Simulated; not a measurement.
Geometry relaxation of Al2Au (part 1 of 2)

System: Al2Au (Imm2, 6 atoms in the cell).
Method: DFT PBE, scalar-relativistic, plane waves, PAW.

The structure was made by swapping elements on the sites of another compound; it need not be a known phase. The run did not end well. It belongs to a series of runs on one base structure; here: the structure that the rattled beta-cristobalite type (Fd-3m, No. 227) fell into. Figures and captions count atoms from 1; the log counts them from 0 in places.

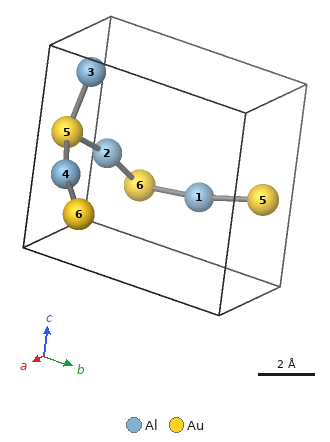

Fig. 1: The starting structure (ball-and-stick view of the reduced cell, seen slightly off an axis; atoms are numbered from 1 in the order of the input).

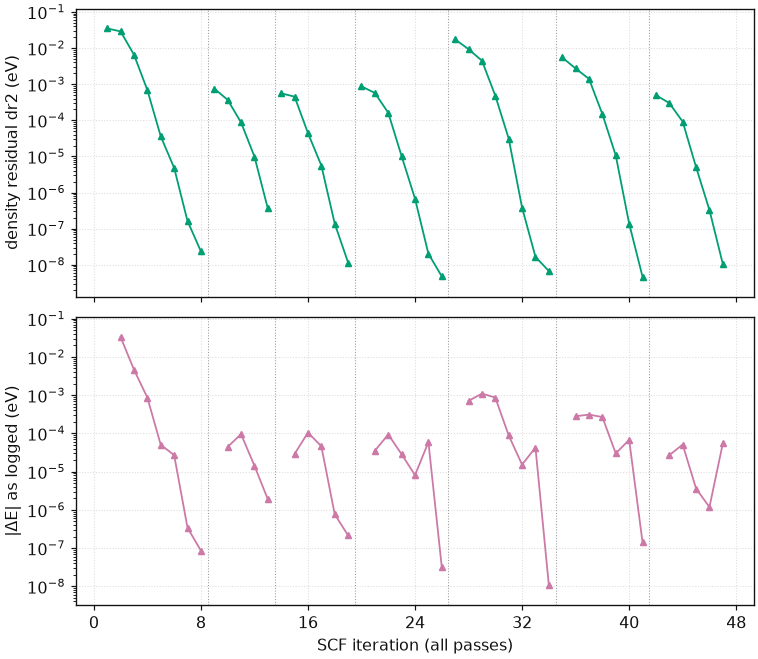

Fig. 2: Convergence of the self-consistent field: density residual dr2 and size of the energy change against the SCF iteration. Dotted lines part the SCF passes that the log prints in full.

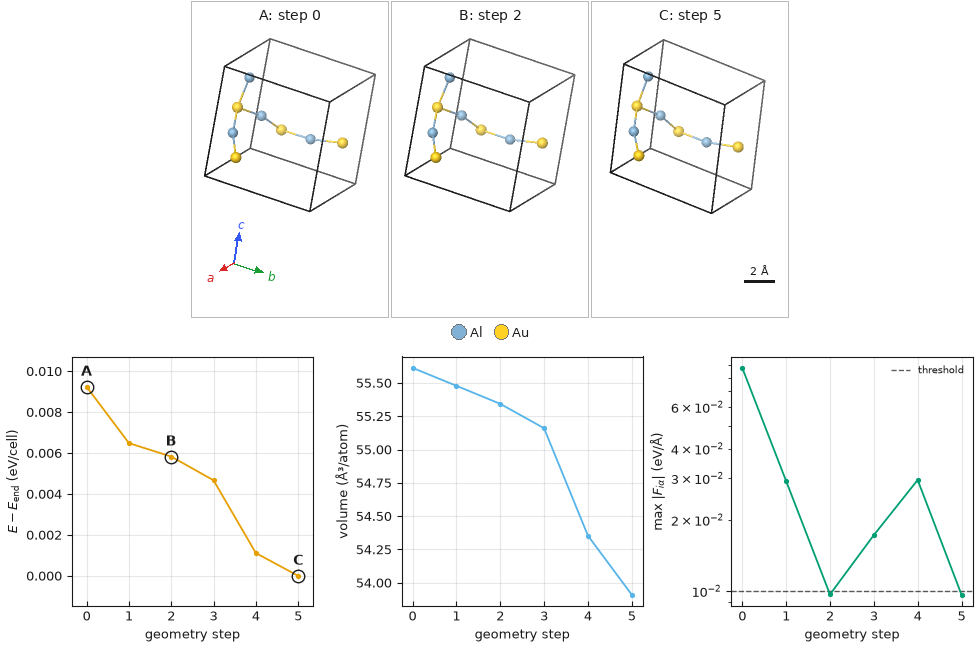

Fig. 3: Frames of the relaxation (ball-and-stick view of the reduced cell, seen slightly off an axis) above the curves, on which the letters mark them (the first geometry is step 0 here and step 1 in the log).

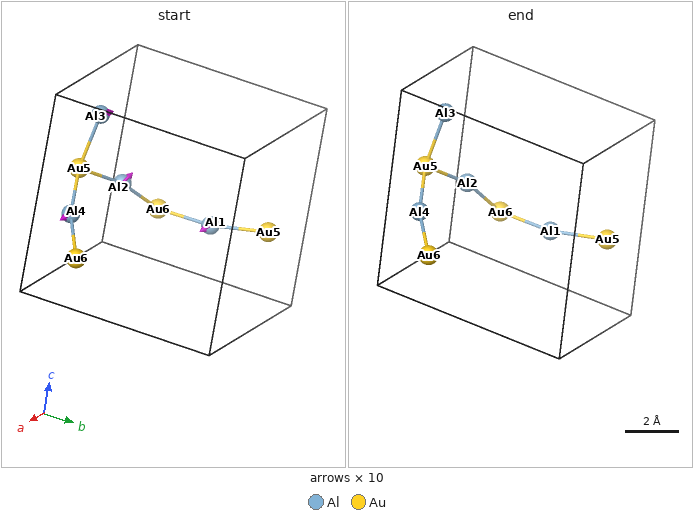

Fig. 4: Before (left) and after (right) the relaxation, at one scale (ball-and-stick view of the reduced cell, seen slightly off an axis). The pink arrows give the displacements (without the part carried along by the change of the cell), magnified 10 times. The run was cut off at its time limit before the relaxation converged, so the last structure is only a point on the way. Over 5 geometry steps the energy falls by 9.2 meV per cell of the calculation. Largest force component: 0.088 eV/Å at the start, 0.0097 eV/Å at the end. The pressure goes from −0.01 to 0.02 GPa. The largest moves relative to the cell, 0.059 Å, are those of Al2 and Al3. By element the largest moves are Al 0.059 Å, Au 0.007 Å. Cell: a = b = c 7.659 → 7.510 Å (−1.9 %), α 96.9° → 103.5°, β 115.9° → 112.3°, γ 116.3° → 112.8°. Volume −3.1 %. Distances before and after: Al2–Au6 2.408 → 2.423 Å, Al2–Au5 2.401 → 2.387 Å, Al1–Au5 2.390 → 2.386 Å. Among the angles that change: Al2–Au6–Al3 127.7° → 135.9°, Al1–Au6–Al4 127.9° → 135.0°, Al1–Au5–Al4 102.7° → 107.2°. The space group stays Imm2 (No. 44). (Atoms are counted from 1 in the order of the input.)

These pictures come from the run below.

**The input**
```yaml
crystal:
  lattice:
    - [-4.040196453, 4.0631351353, 5.0816741221]
    - [4.040196453, -4.0631351353, 5.0816741221]
    - [4.040196453, 4.0631351353, -5.0816741221]
  atoms:
    - { symbol: Al, position: [0.6462972663, 0.377276178, 0.7309789118] }
    - { symbol: Al, position: [0.5892912271, 0.8552158416, 0.7340753856] }
    - { symbol: Al, position: [0.121140456, 0.8552158416, 0.2659246144] }
    - { symbol: Al, position: [0.6462972663, 0.9153183545, 0.2690210882] }
    - { symbol: Au, position: [0.4993413961, 0.9993413961, 0.5] }
    - { symbol: Au, position: [0.7507330305, 0.7507330305, 0.0] }
basis:
  ecutwfc: 420
kpoints:
  mp_grid: { grid: [8, 8, 8] }
hamiltonian:
  xc: pbe
scf:
  occupations: { method: gaussian, width: 0.1 }
output:
  forces: true
  stress: true
  eigenvalues: true
relax:
  adjacent_minimum: "off"
  f_tol: 0.01
  max_steps: 80
  cell: { stress_tol: 0.05 }
```

Command:
```bash
dft run input.yaml --threads 1 --pin off --max-ram 2560MiB --backend cpu --events-out ev --progress --plain --runs-dir out
```

**Log**
```
Engine: dft, aarch64-unknown-linux-gnu
Pseudopotentials: kind: paw
Pseudopotential: Al, paw, valence charge 3, recommended cutoff 420 eV (normal), Al.paw
Pseudopotential: Au, paw, valence charge 19, recommended cutoff 420 eV (normal), Au.paw
Functional definition: PBE
  parameter kappa = 0.804
  parameter beta = 0.06672455060314922
  exchange = pbe_x(kappa = kappa, mu = beta*pi^2/3)
  correlation = pbe_c(beta = beta)
Crystal: 6 atoms, lattice volume = 333.680 Å³
Basis set: ecut = 420 eV, 6509 PW (Γ), exchange–correlation on 108×108×108 points (8 copies of the dense FFT grid, shifted against one another)
Bands: 31, of which v1, the nominal top of the filled ones, is band 25 counted from 1 (24 counted from 0)
Symmetry: 4 space group operations
Space group: Imm2 (ITA 44), of the structure as read, at distance tolerance 6.9e-5 Å
k-points: 95 of 512 (time reversal used)
Non-local potential: Al, projectors of the file, l = 0: 2, l = 1: 2, l = 2: 1
Non-local potential: Au, projectors of the file, l = 0: 3, l = 1: 2, l = 2: 2, l = 3: 1
PAW form: soft (Blöchl's): semilocal exchange-correlation on the pseudo side does not see the compensation charge
PAW one-centre angular grid: Al, 110 points (default); XC on 64 Gauss nodes
PAW one-centre angular grid: Au, 590 points (default); XC on 64 Gauss nodes
Initial density: superposition of atomic densities (neutral atoms: chi_scale 0, normalization atom), corrected by the library's trained network
Initial wavefunctions: pseudopotential atomic-orbital guess
Functional: x = pbe(κ = 0.804, μ = 0.2195149727645171), c = pbe(β = 0.06672455060314922)
SCF iter   1: F=—  HF=-28445.439803 eV  |F-HF|=—  |Δ(HF+E_count)|=         —  Δρ=2.62e-3  dr2=3.47e-2  ethr=1.77e-3  ⟨swp⟩=7.2  Hψ=13850  notcnv=0
preconditioner: auto → LDOS  [metal: Δε(μ)=0.018 eV  Ē_g=6.430 eV  σ=0.100 eV  W_gap=0.10  n_scr=50 (ndim 8)  ℏωp=11.9 eV  f_vac=0.366  D(μ)=2.90/eV (n_scr^D=14)  β→1.0]
SCF iter   2: F=—  HF=-28445.472857 eV  |F-HF|=—  |Δ(HF+E_count)|=   3.31e-2  Δρ=2.64e-3  dr2=2.88e-2  ethr=6.93e-5  ⟨swp⟩=2.0  Hψ=6360  notcnv=0  defer=100
SCF iter   3: F=—  HF=-28445.468214 eV  |F-HF|=—  |Δ(HF+E_count)|=   4.64e-3  Δρ=1.25e-3  dr2=6.51e-3  ethr=5.76e-5  ⟨swp⟩=2.3  Hψ=5033  notcnv=0  defer=100
SCF iter   4: F=—  HF=-28445.467351 eV  |F-HF|=—  |Δ(HF+E_count)|=   8.63e-4  Δρ=3.86e-4  dr2=6.83e-4  ethr=1.30e-5  ⟨swp⟩=2.0  Hψ=3698  notcnv=0  defer=100
SCF iter   5: F=—  HF=-28445.467301 eV  |F-HF|=—  |Δ(HF+E_count)|=   5.02e-5  Δρ=9.28e-5  dr2=3.58e-5  ethr=1.37e-6  ⟨swp⟩=2.2  Hψ=4315  notcnv=0  defer=100
SCF iter   6: F=—  HF=-28445.467274 eV  |F-HF|=—  |Δ(HF+E_count)|=   2.70e-5  Δρ=3.37e-5  dr2=4.81e-6  ethr=7.16e-8  ⟨swp⟩=2.0  Hψ=4935  notcnv=0  defer=100
SCF iter   7: F=—  HF=-28445.467273 eV  |F-HF|=—  |Δ(HF+E_count)|=   3.40e-7  Δρ=6.05e-6  dr2=1.62e-7  ethr=9.61e-9  ⟨swp⟩=2.0  Hψ=4300  notcnv=0  defer=100
SCF iter   8: F=-28445.467274 eV  HF=-28445.467274 eV  |F-HF|=5.35e-9  |Δ(HF+E_count)|=   8.54e-8  Δρ=2.18e-6  dr2=2.36e-8  ethr=2.00e-10  ⟨swp⟩=11.2  Hψ=12784  notcnv=0
SCF 1 converged in 8 iterations: F = -28445.467274 eV  dr2 = 2.36e-8
  greatest PAW one-centre occupation: 1.000 electrons in one spin orbital (limit 2), on the Au atom at site 4 (counted from 0), in its partial waves of l = 0
relax step   1: F+E_penalty+E_count = -28445.46727354 eV  Δ(F+E_penalty+E_count) = +0.000e0 eV  max|allowed force component| = 8.790e-2 eV/Å  Δτ_max = 0.0000 Å  P = -0.012 GPa  Ω = 333.680 Å³  (8 SCF iters, dr2 threshold 1.00e-7 eV, accepted)
Crystal: 6 atoms, lattice volume = 332.873 Å³
Basis set: ecut = 420 eV, 6493 PW (Γ), exchange–correlation on 108×108×108 points (8 copies of the dense FFT grid, shifted against one another)
Initial density: handed on by an earlier stage of this run
Initial wavefunctions: those handed on with the density
iter 1 solved again at ethr=1.29e-6 eV; its pass at ethr=3.10e-3 eV (dr2=6.46e-4 eV) is discarded
SCF iter   1: F=—  HF=-28445.470097 eV  |F-HF|=—  |Δ(HF+E_count)|=         —  Δρ=4.06e-4  dr2=7.51e-4  ethr=1.29e-6  ⟨swp⟩=2.3  Hψ=15727  notcnv=0
preconditioner: auto → LDOS  [metal: Δε(μ)=0.004 eV  Ē_g=6.439 eV  σ=0.100 eV  W_gap=0.02  n_scr=50 (ndim 8)  ℏωp=11.9 eV  f_vac=0.380  D(μ)=2.56/eV (n_scr^D=12)  β→1.0]
SCF iter   2: F=—  HF=-28445.470141 eV  |F-HF|=—  |Δ(HF+E_count)|=   4.43e-5  Δρ=2.67e-4  dr2=3.67e-4  ethr=1.29e-6  ⟨swp⟩=2.0  Hψ=4642  notcnv=0
SCF iter   3: F=—  HF=-28445.470045 eV  |F-HF|=—  |Δ(HF+E_count)|=   9.56e-5  Δρ=1.35e-4  dr2=8.71e-5  ethr=7.34e-7  ⟨swp⟩=2.0  Hψ=5045  notcnv=0
SCF iter   4: F=—  HF=-28445.470031 eV  |F-HF|=—  |Δ(HF+E_count)|=   1.43e-5  Δρ=4.05e-5  dr2=9.91e-6  ethr=1.74e-7  ⟨swp⟩=2.8  Hψ=5606  notcnv=0
SCF iter   5: F=-28445.470029 eV  HF=-28445.470029 eV  |F-HF|=1.72e-7  |Δ(HF+E_count)|=   1.89e-6  Δρ=8.90e-6  dr2=3.63e-7  ethr=9.66e-10  ⟨swp⟩=5.0  Hψ=14440  notcnv=0
SCF 2 converged in 5 iterations: F = -28445.470029 eV  dr2 = 3.63e-7
relax step   2: F+E_penalty+E_count = -28445.47002920 eV  Δ(F+E_penalty+E_count) = -2.756e-3 eV  max|allowed force component| = 2.923e-2 eV/Å  Δτ_max = 0.0215 Å  P = -0.017 GPa  Ω = 332.873 Å³  energy of the carried Pulay correction = +7.999e-5 eV  (5 SCF iters, dr2 threshold 4.83e-7 eV, accepted)
Crystal: 6 atoms, lattice volume = 332.060 Å³
Basis set: ecut = 420 eV, 6477 PW (Γ), exchange–correlation on 108×108×108 points (8 copies of the dense FFT grid, shifted against one another)
iter 1 solved again at ethr=1.12e-6 eV; its pass at ethr=3.10e-3 eV (dr2=5.59e-4 eV) is discarded
SCF iter   1: F=—  HF=-28445.470809 eV  |F-HF|=—  |Δ(HF+E_count)|=         —  Δρ=3.52e-4  dr2=5.57e-4  ethr=1.12e-6  ⟨swp⟩=3.0  Hψ=15804  notcnv=0
preconditioner: auto → LDOS  [metal: Δε(μ)=0.016 eV  Ē_g=6.437 eV  σ=0.100 eV  W_gap=0.09  n_scr=46 (ndim 8)  ℏωp=11.9 eV  f_vac=0.379  D(μ)=2.35/eV (n_scr^D=12)  β→1.0]
SCF iter   2: F=—  HF=-28445.470838 eV  |F-HF|=—  |Δ(HF+E_count)|=   2.89e-5  Δρ=2.92e-4  dr2=4.50e-4  ethr=1.11e-6  ⟨swp⟩=2.0  Hψ=5042  notcnv=0
SCF iter   3: F=—  HF=-28445.470733 eV  |F-HF|=—  |Δ(HF+E_count)|=   1.05e-4  Δρ=9.86e-5  dr2=4.41e-5  ethr=9.00e-7  ⟨swp⟩=2.0  Hψ=4561  notcnv=0
SCF iter   4: F=—  HF=-28445.470687 eV  |F-HF|=—  |Δ(HF+E_count)|=   4.60e-5  Δρ=3.39e-5  dr2=5.59e-6  ethr=8.82e-8  ⟨swp⟩=2.0  Hψ=4744  notcnv=0
SCF iter   5: F=—  HF=-28445.470687 eV  |F-HF|=—  |Δ(HF+E_count)|=   7.65e-7  Δρ=6.08e-6  dr2=1.38e-7  ethr=1.12e-8  ⟨swp⟩=2.1  Hψ=4447  notcnv=0
SCF iter   6: F=-28445.470687 eV  HF=-28445.470687 eV  |F-HF|=1.42e-8  |Δ(HF+E_count)|=   2.13e-7  Δρ=1.81e-6  dr2=1.15e-8  ethr=1.07e-10  ⟨swp⟩=6.3  Hψ=12374  notcnv=0
SCF 3 converged in 6 iterations: F = -28445.470687 eV  dr2 = 1.15e-8
relax step   3: F+E_penalty+E_count = -28445.47068686 eV  Δ(F+E_penalty+E_count) = -6.577e-4 eV  max|allowed force component| = 9.687e-3 eV/Å  Δτ_max = 0.0144 Å  P = -0.007 GPa  Ω = 332.060 Å³  energy of the carried Pulay correction = +1.607e-4 eV  (6 SCF iters, dr2 threshold 5.34e-8 eV, accepted)
Crystal: 6 atoms, lattice volume = 330.960 Å³
Basis set: ecut = 420 eV, 6449 PW (Γ), exchange–correlation on 108×108×108 points (8 copies of the dense FFT grid, shifted against one another)
iter 1 solved again at ethr=1.92e-6 eV; its pass at ethr=3.10e-3 eV (dr2=9.60e-4 eV) is discarded
SCF iter   1: F=—  HF=-28445.471984 eV  |F-HF|=—  |Δ(HF+E_count)|=         —  Δρ=5.04e-4  dr2=8.68e-4  ethr=1.92e-6  ⟨swp⟩=3.0  Hψ=17227  notcnv=0
preconditioner: auto → LDOS  [metal: Δε(μ)=0.022 eV  Ē_g=6.441 eV  σ=0.100 eV  W_gap=0.12  n_scr=46 (ndim 8)  ℏωp=11.9 eV  f_vac=0.378  D(μ)=2.31/eV (n_scr^D=12)  β→1.0]
SCF iter   2: F=—  HF=-28445.472019 eV  |F-HF|=—  |Δ(HF+E_count)|=   3.52e-5  Δρ=3.50e-4  dr2=5.69e-4  ethr=1.74e-6  ⟨swp⟩=2.0  Hψ=4567  notcnv=0
SCF iter   3: F=—  HF=-28445.471926 eV  |F-HF|=—  |Δ(HF+E_count)|=   9.35e-5  Δρ=1.92e-4  dr2=1.61e-4  ethr=1.14e-6  ⟨swp⟩=2.0  Hψ=4945  notcnv=0
SCF iter   4: F=—  HF=-28445.471897 eV  |F-HF|=—  |Δ(HF+E_count)|=   2.84e-5  Δρ=4.43e-5  dr2=1.01e-5  ethr=3.22e-7  ⟨swp⟩=2.0  Hψ=3817  notcnv=0
SCF iter   5: F=—  HF=-28445.471905 eV  |F-HF|=—  |Δ(HF+E_count)|=   8.08e-6  Δρ=1.27e-5  dr2=6.73e-7  ethr=2.01e-8  ⟨swp⟩=2.0  Hψ=4541  notcnv=0
SCF iter   6: F=—  HF=-28445.471846 eV  |F-HF|=—  |Δ(HF+E_count)|=   5.90e-5  Δρ=2.65e-6  dr2=2.02e-8  ethr=1.35e-9  ⟨swp⟩=2.0  Hψ=4456  notcnv=0
SCF iter   7: F=-28445.471846 eV  HF=-28445.471846 eV  |F-HF|=3.35e-9  |Δ(HF+E_count)|=   3.15e-8  Δρ=1.07e-6  dr2=4.77e-9  ethr=1.32e-11  ⟨swp⟩=5.7  Hψ=12114  notcnv=0
SCF 4 converged in 7 iterations: F = -28445.471846 eV  dr2 = 4.77e-9
relax step   4: F+E_penalty+E_count = -28445.47184637 eV  Δ(F+E_penalty+E_count) = -1.160e-3 eV  max|allowed force component| = 1.726e-2 eV/Å  Δτ_max = 0.0036 Å  P = +0.022 GPa  Ω = 330.960 Å³  energy of the carried Pulay correction = +2.703e-4 eV  (7 SCF iters, dr2 threshold 6.62e-9 eV, accepted)
```

The PBE cell relaxation behind this (6 atoms in its input) was stopped at its time limit after 8.8 min of wall time on one thread of Arm Neoverse V2, with a peak memory of 1 GiB. The host was shared, so the time is rough. The program was a development build.
